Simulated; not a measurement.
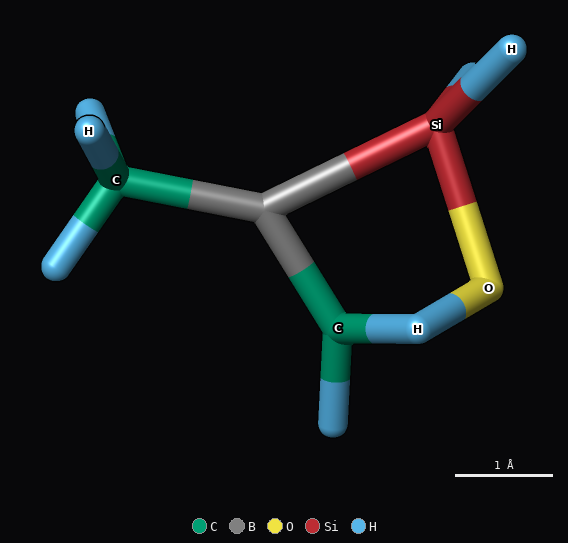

*The input geometry (stick view, seen at a tilt).*

Bond lengths as drawn: B–C 1.48 to 1.56 Å, B–Si 2.00 Å, C–H 1.09 to 1.29 Å, H–O 1.18 Å, H–Si 1.49 to 1.50 Å and O–Si 1.78 Å.

Run report: C2H7BOSi, molecular dynamics (part 1 of 5)

- system: C2H7BOSi
- method: RKS PBE0-D4/def2-SVP

It belongs to a series of runs on one base structure; here: dynamics from the highest image of the converged band.

Input file:
```yaml
crystal:
  periodic: [false, false, false]
  atoms:
    - { symbol: C, position_ang: [-1.33755, 0.134239, 1.412941] }
    - { symbol: B, position_ang: [-0.218752, 0.013799, 0.32552] }
    - { symbol: C, position_ang: [0.927455, -0.911203, 0.165337] }
    - { symbol: O, position_ang: [1.713957, -0.403994, -1.173095] }
    - { symbol: Si, position_ang: [0.317191, 0.654661, -1.493175] }
    - { symbol: H, position_ang: [-1.212151, -0.571052, 2.248428] }
    - { symbol: H, position_ang: [-2.324013, -0.055496, 0.955546] }
    - { symbol: H, position_ang: [-1.387125, 1.155145, 1.825686] }
    - { symbol: H, position_ang: [1.282135, -1.912892, 0.4181] }
    - { symbol: H, position_ang: [1.916296, -0.11289, -0.044079] }
    - { symbol: H, position_ang: [0.795217, 1.982722, -1.993379] }
    - { symbol: H, position_ang: [-0.395659, -0.028438, -2.61393] }
basis:
  gaussian: { orbitals: def2-SVP }
hamiltonian:
  xc: pbe0
  dispersion: d4
md:
  timestep: 0.5
  n_steps: 200
  ensemble: nve
  temperature: 100.0
  initial_velocities: maxwell_boltzmann
  seed: 9809
```

Hardware: 2 threads of AMD EPYC (Zen 5), 16 GiB of memory available, shared host.

Run as:
```bash
dft run input.yaml --threads 2 --pin off --max-ram 3072MiB --backend cpu --events-out ev --progress --plain --runs-dir out
```

Log:
```
Engine: dft, x86_64-unknown-linux-gnu
Functional definition: PBE0
  parameter a = 0.25
  parameter kappa = 0.804
  parameter beta = 0.06672455060314922
  exchange = (1 - a)*pbe_x(kappa = kappa, mu = beta*pi^2/3) + a*exact_x
  correlation = pbe_c(beta = beta)
1192 factors; integrals over basis functions are off by at most 5.3e-4 eV
mean field evaluation 1: about -12764.6318 eV, gradient 5.1e1 eV
mean field evaluation 2: about -12762.6012 eV, gradient 5.8e1 eV
mean field evaluation 4: about -12770.9390 eV, gradient 4.5e0 eV
mean field evaluation 8: about -12771.0079 eV, gradient 8.9e-2 eV
mean field evaluation 16: about -12771.0079 eV, gradient 7.1e-5 eV
mean field -12771.00793393 eV, -469.3258850719 hartree, gradient 7.1e-5 eV, S^2 0.000000; 0 other end points of the search recorded, 0 dependent functions left out
the calculation of the forces begins
reference -12771.00796269 eV, -469.3258861287 hartree; 23, 23 occupied and 86, 86 virtual orbitals, 1192 factors
md step     0: t =     0.00 fs  T =   100.0 K  F+E_penalty+E_count = -12771.20704163 eV  E_kin = 0.129260 eV  conserved = -12771.07778163 eV  (25 SCF iters)
these checks for a lower state are left out or cut short: starts, cluster_reference, orbital_swaps, neighbouring_geometries, increment
1192 factors; integrals over basis functions are off by at most 5.3e-4 eV
mean field -12771.00391222 eV, -469.3257372767 hartree, gradient 7.6e-6 eV, S^2 0.000000; 0 other end points of the search recorded, 0 dependent functions left out
the calculation of the forces begins
reference -12771.00394097 eV, -469.3257383332 hartree; 23, 23 occupied and 86, 86 virtual orbitals, 1192 factors
md step     1: t =     0.50 fs  T =    97.0 K  F+E_penalty+E_count = -12771.20301785 eV  E_kin = 0.125340 eV  conserved = -12771.07767813 eV  (32 SCF iters)
[... from here on the SCF iterations and repeated set-up lines of each step are left out, up to the last step ...]
md step     2: t =     1.00 fs  T =    88.9 K  F+E_penalty+E_count = -12771.19241468 eV  E_kin = 0.114948 eV  conserved = -12771.07746708 eV  (32 SCF iters)
md step     3: t =     1.50 fs  T =    78.3 K  F+E_penalty+E_count = -12771.17845477 eV  E_kin = 0.101238 eV  conserved = -12771.07721648 eV  (33 SCF iters)
md step     4: t =     2.00 fs  T =    68.1 K  F+E_penalty+E_count = -12771.16503913 eV  E_kin = 0.088048 eV  conserved = -12771.07699130 eV  (26 SCF iters)
md step     5: t =     2.50 fs  T =    61.0 K  F+E_penalty+E_count = -12771.15570208 eV  E_kin = 0.078860 eV  conserved = -12771.07684161 eV  (26 SCF iters)
md step     6: t =     3.00 fs  T =    58.8 K  F+E_penalty+E_count = -12771.15280456 eV  E_kin = 0.076010 eV  conserved = -12771.07679456 eV  (25 SCF iters)
md step     7: t =     3.50 fs  T =    62.1 K  F+E_penalty+E_count = -12771.15709349 eV  E_kin = 0.080241 eV  conserved = -12771.07685220 eV  (26 SCF iters)
md step     8: t =     4.00 fs  T =    70.2 K  F+E_penalty+E_count = -12771.16766847 eV  E_kin = 0.090677 eV  conserved = -12771.07699196 eV  (25 SCF iters)
md step     9: t =     4.50 fs  T =    81.4 K  F+E_penalty+E_count = -12771.18234691 eV  E_kin = 0.105177 eV  conserved = -12771.07716980 eV  (32 SCF iters)
md step    10: t =     5.00 fs  T =    93.7 K  F+E_penalty+E_count = -12771.19837858 eV  E_kin = 0.121053 eV  conserved = -12771.07732543 eV  (32 SCF iters)
md step    11: t =     5.50 fs  T =   105.2 K  F+E_penalty+E_count = -12771.21341217 eV  E_kin = 0.136019 eV  conserved = -12771.07739296 eV  (32 SCF iters)
md step    12: t =     6.00 fs  T =   115.4 K  F+E_penalty+E_count = -12771.22653169 eV  E_kin = 0.149213 eV  conserved = -12771.07731893 eV  (31 SCF iters)
md step    13: t =     6.50 fs  T =   125.3 K  F+E_penalty+E_count = -12771.23907231 eV  E_kin = 0.161986 eV  conserved = -12771.07708652 eV  (31 SCF iters)
md step    14: t =     7.00 fs  T =   137.8 K  F+E_penalty+E_count = -12771.25485407 eV  E_kin = 0.178122 eV  conserved = -12771.07673241 eV  (32 SCF iters)
md step    15: t =     7.50 fs  T =   157.2 K  F+E_penalty+E_count = -12771.27957466 eV  E_kin = 0.203226 eV  conserved = -12771.07634869 eV  (32 SCF iters)
md step    16: t =     8.00 fs  T =   188.3 K  F+E_penalty+E_count = -12771.31940534 eV  E_kin = 0.243359 eV  conserved = -12771.07604672 eV  (27 SCF iters)
md step    17: t =     8.50 fs  T =   234.7 K  F+E_penalty+E_count = -12771.37930999 eV  E_kin = 0.303402 eV  conserved = -12771.07590817 eV  (32 SCF iters, 3 dispersion substeps)
md step    18: t =     9.00 fs  T =   298.5 K  F+E_penalty+E_count = -12771.46183913 eV  E_kin = 0.385891 eV  conserved = -12771.07594807 eV  (33 SCF iters, 3 dispersion substeps)
md step    19: t =     9.50 fs  T =   379.7 K  F+E_penalty+E_count = -12771.56693595 eV  E_kin = 0.490818 eV  conserved = -12771.07611757 eV  (30 SCF iters, 3 dispersion substeps)
md step    20: t =    10.00 fs  T =   476.8 K  F+E_penalty+E_count = -12771.69268599 eV  E_kin = 0.616338 eV  conserved = -12771.07634829 eV  (30 SCF iters, 3 dispersion substeps)
md step    21: t =    10.50 fs  T =   587.8 K  F+E_penalty+E_count = -12771.83637943 eV  E_kin = 0.759781 eV  conserved = -12771.07659889 eV  (30 SCF iters, 3 dispersion substeps)
md step    22: t =    11.00 fs  T =   710.4 K  F+E_penalty+E_count = -12771.99516039 eV  E_kin = 0.918278 eV  conserved = -12771.07688269 eV  (31 SCF iters, 3 dispersion substeps)
md step    23: t =    11.50 fs  T =   842.2 K  F+E_penalty+E_count = -12772.16583763 eV  E_kin = 1.088574 eV  conserved = -12771.07726336 eV  (30 SCF iters, 3 dispersion substeps)
md step    24: t =    12.00 fs  T =   979.5 K  F+E_penalty+E_count = -12772.34394629 eV  E_kin = 1.266126 eV  conserved = -12771.07782013 eV  (30 SCF iters, 3 dispersion substeps)
md step    25: t =    12.50 fs  T =  1117.1 K  F+E_penalty+E_count = -12772.52261605 eV  E_kin = 1.444022 eV  conserved = -12771.07859364 eV  (29 SCF iters, 3 dispersion substeps)
md step    26: t =    13.00 fs  T =  1247.5 K  F+E_penalty+E_count = -12772.69206036 eV  E_kin = 1.612534 eV  conserved = -12771.07952625 eV  (29 SCF iters, 5 dispersion substeps)
md step    27: t =    13.50 fs  T =  1361.6 K  F+E_penalty+E_count = -12772.84040541 eV  E_kin = 1.759945 eV  conserved = -12771.08045997 eV  (29 SCF iters, 5 dispersion substeps)
md step    28: t =    14.00 fs  T =  1450.3 K  F+E_penalty+E_count = -12772.95582309 eV  E_kin = 1.874618 eV  conserved = -12771.08120475 eV  (29 SCF iters, 5 dispersion substeps)
md step    29: t =    14.50 fs  T =  1506.6 K  F+E_penalty+E_count = -12773.02904716 eV  E_kin = 1.947422 eV  conserved = -12771.08162532 eV  (29 SCF iters, 5 dispersion substeps)
md step    30: t =    15.00 fs  T =  1526.7 K  F+E_penalty+E_count = -12773.05512097 eV  E_kin = 1.973428 eV  conserved = -12771.08169290 eV  (30 SCF iters, 5 dispersion substeps)
md step    31: t =    15.50 fs  T =  1510.4 K  F+E_penalty+E_count = -12773.03379556 eV  E_kin = 1.952336 eV  conserved = -12771.08145949 eV  (29 SCF iters, 5 dispersion substeps)
md step    32: t =    16.00 fs  T =  1460.5 K  F+E_penalty+E_count = -12772.96889709 eV  E_kin = 1.887894 eV  conserved = -12771.08100322 eV  (29 SCF iters, 5 dispersion substeps)
md step    33: t =    16.50 fs  T =  1382.5 K  F+E_penalty+E_count = -12772.86736248 eV  E_kin = 1.786970 eV  conserved = -12771.08039264 eV  (29 SCF iters, 5 dispersion substeps)
md step    34: t =    17.00 fs  T =  1283.2 K  F+E_penalty+E_count = -12772.73840432 eV  E_kin = 1.658721 eV  conserved = -12771.07968292 eV  (29 SCF iters, 5 dispersion substeps)
md step    35: t =    17.50 fs  T =  1171.1 K  F+E_penalty+E_count = -12772.59276036 eV  E_kin = 1.513826 eV  conserved = -12771.07893426 eV  (27 SCF iters, 5 dispersion substeps)
md step    36: t =    18.00 fs  T =  1054.9 K  F+E_penalty+E_count = -12772.44173832 eV  E_kin = 1.363509 eV  conserved = -12771.07822893 eV  (30 SCF iters, 5 dispersion substeps)
md step    37: t =    18.50 fs  T =   942.4 K  F+E_penalty+E_count = -12772.29586388 eV  E_kin = 1.218201 eV  conserved = -12771.07766261 eV  (30 SCF iters, 5 dispersion substeps)
md step    38: t =    19.00 fs  T =   840.3 K  F+E_penalty+E_count = -12772.16342370 eV  E_kin = 1.086111 eV  conserved = -12771.07731316 eV  (30 SCF iters, 5 dispersion substeps)
md step    39: t =    19.50 fs  T =   752.1 K  F+E_penalty+E_count = -12772.04942540 eV  E_kin = 0.972227 eV  conserved = -12771.07719841 eV  (30 SCF iters, 5 dispersion substeps)
md step    40: t =    20.00 fs  T =   679.4 K  F+E_penalty+E_count = -12771.95541090 eV  E_kin = 0.878155 eV  conserved = -12771.07725606 eV  (30 SCF iters, 5 dispersion substeps)
md step    41: t =    20.50 fs  T =   621.2 K  F+E_penalty+E_count = -12771.88038196 eV  E_kin = 0.803013 eV  conserved = -12771.07736886 eV  (30 SCF iters, 5 dispersion substeps)
md step    42: t =    21.00 fs  T =   576.5 K  F+E_penalty+E_count = -12771.82258841 eV  E_kin = 0.745165 eV  conserved = -12771.07742296 eV  (31 SCF iters, 5 dispersion substeps)
md step    43: t =    21.50 fs  T =   544.6 K  F+E_penalty+E_count = -12771.78131999 eV  E_kin = 0.703949 eV  conserved = -12771.07737076 eV  (31 SCF iters, 5 dispersion substeps)
md step    44: t =    22.00 fs  T =   526.3 K  F+E_penalty+E_count = -12771.75760774 eV  E_kin = 0.680348 eV  conserved = -12771.07725961 eV  (31 SCF iters, 5 dispersion substeps)
md step    45: t =    22.50 fs  T =   523.1 K  F+E_penalty+E_count = -12771.75333439 eV  E_kin = 0.676111 eV  conserved = -12771.07722317 eV  (30 SCF iters, 5 dispersion substeps)
md step    46: t =    23.00 fs  T =   535.2 K  F+E_penalty+E_count = -12771.76924725 eV  E_kin = 0.691788 eV  conserved = -12771.07745889 eV  (30 SCF iters, 5 dispersion substeps)
md step    47: t =    23.50 fs  T =   560.2 K  F+E_penalty+E_count = -12771.80233324 eV  E_kin = 0.724141 eV  conserved = -12771.07819211 eV  (30 SCF iters, 5 dispersion substeps)
md step    48: t =    24.00 fs  T =   590.6 K  F+E_penalty+E_count = -12771.84294083 eV  E_kin = 0.763369 eV  conserved = -12771.07957146 eV  (31 SCF iters, 5 dispersion substeps)
md step    49: t =    24.50 fs  T =   612.7 K  F+E_penalty+E_count = -12771.87335979 eV  E_kin = 0.791954 eV  conserved = -12771.08140599 eV  (31 SCF iters, 5 dispersion substeps)
md step    50: t =    25.00 fs  T =   610.5 K  F+E_penalty+E_count = -12771.87188688 eV  E_kin = 0.789152 eV  conserved = -12771.08273523 eV  (30 SCF iters, 5 dispersion substeps)
md step    51: t =    25.50 fs  T =   577.4 K  F+E_penalty+E_count = -12771.82802426 eV  E_kin = 0.746339 eV  conserved = -12771.08168557 eV  (30 SCF iters, 5 dispersion substeps)
md step    52: t =    26.00 fs  T =   534.9 K  F+E_penalty+E_count = -12771.76842119 eV  E_kin = 0.691462 eV  conserved = -12771.07695904 eV  (30 SCF iters, 5 dispersion substeps)
md step    53: t =    26.50 fs  T =   540.5 K  F+E_penalty+E_count = -12771.76980802 eV  E_kin = 0.698617 eV  conserved = -12771.07119138 eV  (28 SCF iters, 5 dispersion substeps)
md step    54: t =    27.00 fs  T =   653.9 K  F+E_penalty+E_count = -12771.91597888 eV  E_kin = 0.845201 eV  conserved = -12771.07077762 eV  (29 SCF iters, 5 dispersion substeps)
md step    55: t =    27.50 fs  T =   876.8 K  F+E_penalty+E_count = -12772.21110254 eV  E_kin = 1.133388 eV  conserved = -12771.07771475 eV  (29 SCF iters, 5 dispersion substeps)
md step    56: t =    28.00 fs  T =  1137.3 K  F+E_penalty+E_count = -12772.55603038 eV  E_kin = 1.470099 eV  conserved = -12771.08593166 eV  (30 SCF iters, 5 dispersion substeps)
md step    57: t =    28.50 fs  T =  1346.2 K  F+E_penalty+E_count = -12772.82967964 eV  E_kin = 1.740039 eV  conserved = -12771.08964024 eV  (29 SCF iters, 5 dispersion substeps)
md step    58: t =    29.00 fs  T =  1455.6 K  F+E_penalty+E_count = -12772.97025393 eV  E_kin = 1.881553 eV  conserved = -12771.08870109 eV  (29 SCF iters, 5 dispersion substeps)
md step    59: t =    29.50 fs  T =  1467.4 K  F+E_penalty+E_count = -12772.98248049 eV  E_kin = 1.896748 eV  conserved = -12771.08573211 eV  (29 SCF iters, 5 dispersion substeps)
md step    60: t =    30.00 fs  T =  1408.5 K  F+E_penalty+E_count = -12772.90334193 eV  E_kin = 1.820566 eV  conserved = -12771.08277633 eV  (30 SCF iters, 5 dispersion substeps)
md step    61: t =    30.50 fs  T =  1308.9 K  F+E_penalty+E_count = -12772.77251515 eV  E_kin = 1.691902 eV  conserved = -12771.08061358 eV  (30 SCF iters, 5 dispersion substeps)
md step    62: t =    31.00 fs  T =  1192.2 K  F+E_penalty+E_count = -12772.62027794 eV  E_kin = 1.541010 eV  conserved = -12771.07926761 eV  (30 SCF iters, 5 dispersion substeps)
md step    63: t =    31.50 fs  T =  1073.5 K  F+E_penalty+E_count = -12772.46606327 eV  E_kin = 1.387556 eV  conserved = -12771.07850738 eV  (30 SCF iters, 5 dispersion substeps)
md step    64: t =    32.00 fs  T =   959.7 K  F+E_penalty+E_count = -12772.31854031 eV  E_kin = 1.240562 eV  conserved = -12771.07797786 eV  (30 SCF iters, 5 dispersion substeps)
md step    65: t =    32.50 fs  T =   855.5 K  F+E_penalty+E_count = -12772.18335686 eV  E_kin = 1.105806 eV  conserved = -12771.07755120 eV  (29 SCF iters, 5 dispersion substeps)
md step    66: t =    33.00 fs  T =   765.5 K  F+E_penalty+E_count = -12772.06662019 eV  E_kin = 0.989441 eV  conserved = -12771.07717940 eV  (30 SCF iters, 5 dispersion substeps)
md step    67: t =    33.50 fs  T =   693.9 K  F+E_penalty+E_count = -12771.97373518 eV  E_kin = 0.896874 eV  conserved = -12771.07686116 eV  (31 SCF iters, 5 dispersion substeps)
md step    68: t =    34.00 fs  T =   644.4 K  F+E_penalty+E_count = -12771.90958134 eV  E_kin = 0.832963 eV  conserved = -12771.07661812 eV  (31 SCF iters, 5 dispersion substeps)
md step    69: t =    34.50 fs  T =   620.1 K  F+E_penalty+E_count = -12771.87800158 eV  E_kin = 0.801541 eV  conserved = -12771.07646068 eV  (31 SCF iters, 5 dispersion substeps)
md step    70: t =    35.00 fs  T =   622.9 K  F+E_penalty+E_count = -12771.88150878 eV  E_kin = 0.805120 eV  conserved = -12771.07638842 eV  (29 SCF iters, 5 dispersion substeps)
md step    71: t =    35.50 fs  T =   653.6 K  F+E_penalty+E_count = -12771.92118685 eV  E_kin = 0.844782 eV  conserved = -12771.07640482 eV  (30 SCF iters, 5 dispersion substeps)
md step    72: t =    36.00 fs  T =   711.7 K  F+E_penalty+E_count = -12771.99647680 eV  E_kin = 0.919943 eV  conserved = -12771.07653405 eV  (27 SCF iters, 5 dispersion substeps)
md step    73: t =    36.50 fs  T =   795.3 K  F+E_penalty+E_count = -12772.10481967 eV  E_kin = 1.027988 eV  conserved = -12771.07683129 eV  (29 SCF iters, 5 dispersion substeps)
md step    74: t =    37.00 fs  T =   901.5 K  F+E_penalty+E_count = -12772.24267027 eV  E_kin = 1.165249 eV  conserved = -12771.07742170 eV  (30 SCF iters, 5 dispersion substeps)
md step    75: t =    37.50 fs  T =  1026.3 K  F+E_penalty+E_count = -12772.40527107 eV  E_kin = 1.326579 eV  conserved = -12771.07869248 eV  (31 SCF iters, 5 dispersion substeps)
md step    76: t =    38.00 fs  T =  1155.0 K  F+E_penalty+E_count = -12772.57426851 eV  E_kin = 1.492988 eV  conserved = -12771.08128013 eV  (30 SCF iters, 5 dispersion substeps)
md step    77: t =    38.50 fs  T =  1258.2 K  F+E_penalty+E_count = -12772.71224860 eV  E_kin = 1.626310 eV  conserved = -12771.08593892 eV  (30 SCF iters, 5 dispersion substeps)
md step    78: t =    39.00 fs  T =  1287.0 K  F+E_penalty+E_count = -12772.75646519 eV  E_kin = 1.663561 eV  conserved = -12771.09290418 eV  (31 SCF iters, 5 dispersion substeps)
md step    79: t =    39.50 fs  T =  1176.9 K  F+E_penalty+E_count = -12772.62082175 eV  E_kin = 1.521306 eV  conserved = -12771.09951572 eV  (30 SCF iters, 5 dispersion substeps)
md step    80: t =    40.00 fs  T =   887.6 K  F+E_penalty+E_count = -12772.24435877 eV  E_kin = 1.147357 eV  conserved = -12771.09700150 eV  (30 SCF iters, 5 dispersion substeps)
md step    81: t =    40.50 fs  T =   496.2 K  F+E_penalty+E_count = -12771.71819800 eV  E_kin = 0.641398 eV  conserved = -12771.07680030 eV  (29 SCF iters, 5 dispersion substeps)
md step    82: t =    41.00 fs  T =   244.3 K  F+E_penalty+E_count = -12771.37129693 eV  E_kin = 0.315794 eV  conserved = -12771.05550282 eV  (30 SCF iters, 5 dispersion substeps)
md step    83: t =    41.50 fs  T =   342.1 K  F+E_penalty+E_count = -12771.50678138 eV  E_kin = 0.442231 eV  conserved = -12771.06455084 eV  (30 SCF iters, 5 dispersion substeps)
md step    84: t =    42.00 fs  T =   702.6 K  F+E_penalty+E_count = -12771.99822766 eV  E_kin = 0.908168 eV  conserved = -12771.09005999 eV  (29 SCF iters, 5 dispersion substeps)
md step    85: t =    42.50 fs  T =  1054.2 K  F+E_penalty+E_count = -12772.46372351 eV  E_kin = 1.362630 eV  conserved = -12771.10109340 eV  (29 SCF iters, 5 dispersion substeps)
md step    86: t =    43.00 fs  T =  1233.1 K  F+E_penalty+E_count = -12772.69099373 eV  E_kin = 1.593901 eV  conserved = -12771.09709275 eV  (29 SCF iters, 5 dispersion substeps)
md step    87: t =    43.50 fs  T =  1239.5 K  F+E_penalty+E_count = -12772.69133821 eV  E_kin = 1.602177 eV  conserved = -12771.08916123 eV  (29 SCF iters, 5 dispersion substeps)
md step    88: t =    44.00 fs  T =  1139.9 K  F+E_penalty+E_count = -12772.55635249 eV  E_kin = 1.473421 eV  conserved = -12771.08293175 eV  (29 SCF iters, 5 dispersion substeps)
md step    89: t =    44.50 fs  T =   997.0 K  F+E_penalty+E_count = -12772.36795963 eV  E_kin = 1.288750 eV  conserved = -12771.07921000 eV  (30 SCF iters, 5 dispersion substeps)
md step    90: t =    45.00 fs  T =   852.1 K  F+E_penalty+E_count = -12772.17875931 eV  E_kin = 1.101427 eV  conserved = -12771.07733214 eV  (29 SCF iters, 5 dispersion substeps)
md step    91: t =    45.50 fs  T =   727.7 K  F+E_penalty+E_count = -12772.01714419 eV  E_kin = 0.940575 eV  conserved = -12771.07656968 eV  (27 SCF iters, 5 dispersion substeps)
md step    92: t =    46.00 fs  T =   629.0 K  F+E_penalty+E_count = -12771.88932924 eV  E_kin = 0.813071 eV  conserved = -12771.07625793 eV  (31 SCF iters, 5 dispersion substeps)
md step    93: t =    46.50 fs  T =   557.7 K  F+E_penalty+E_count = -12771.79712027 eV  E_kin = 0.720905 eV  conserved = -12771.07621575 eV  (31 SCF iters, 5 dispersion substeps)
md step    94: t =    47.00 fs  T =   515.5 K  F+E_penalty+E_count = -12771.74269433 eV  E_kin = 0.666377 eV  conserved = -12771.07631744 eV  (31 SCF iters, 5 dispersion substeps)
md step    95: t =    47.50 fs  T =   501.8 K  F+E_penalty+E_count = -12771.72506341 eV  E_kin = 0.648609 eV  conserved = -12771.07645437 eV  (30 SCF iters, 5 dispersion substeps)
md step    96: t =    48.00 fs  T =   515.0 K  F+E_penalty+E_count = -12771.74221824 eV  E_kin = 0.665649 eV  conserved = -12771.07656963 eV  (31 SCF iters, 5 dispersion substeps)
md step    97: t =    48.50 fs  T =   553.8 K  F+E_penalty+E_count = -12771.79246195 eV  E_kin = 0.715828 eV  conserved = -12771.07663372 eV  (31 SCF iters, 5 dispersion substeps)
md step    98: t =    49.00 fs  T =   617.6 K  F+E_penalty+E_count = -12771.87494983 eV  E_kin = 0.798305 eV  conserved = -12771.07664495 eV  (30 SCF iters, 5 dispersion substeps)
md step    99: t =    49.50 fs  T =   706.3 K  F+E_penalty+E_count = -12771.98963713 eV  E_kin = 0.912989 eV  conserved = -12771.07664854 eV  (30 SCF iters, 5 dispersion substeps)
md step   100: t =    50.00 fs  T =   819.6 K  F+E_penalty+E_count = -12772.13618582 eV  E_kin = 1.059416 eV  conserved = -12771.07677028 eV  (30 SCF iters, 5 dispersion substeps)
md step   101: t =    50.50 fs  T =   954.8 K  F+E_penalty+E_count = -12772.31141323 eV  E_kin = 1.234218 eV  conserved = -12771.07719558 eV  (29 SCF iters, 5 dispersion substeps)
md step   102: t =    51.00 fs  T =  1108.4 K  F+E_penalty+E_count = -12772.51076931 eV  E_kin = 1.432674 eV  conserved = -12771.07809493 eV  (30 SCF iters, 5 dispersion substeps)
md step   103: t =    51.50 fs  T =  1274.0 K  F+E_penalty+E_count = -12772.72671916 eV  E_kin = 1.646738 eV  conserved = -12771.07998144 eV  (29 SCF iters, 5 dispersion substeps)
```

The PBE0-D4/def2-SVP dynamics run behind this (12 atoms in its input) took 3.4 min on 2 threads of AMD EPYC 9R45 (Zen 5). The machine was shared, so the time is rough. The program was a development build.
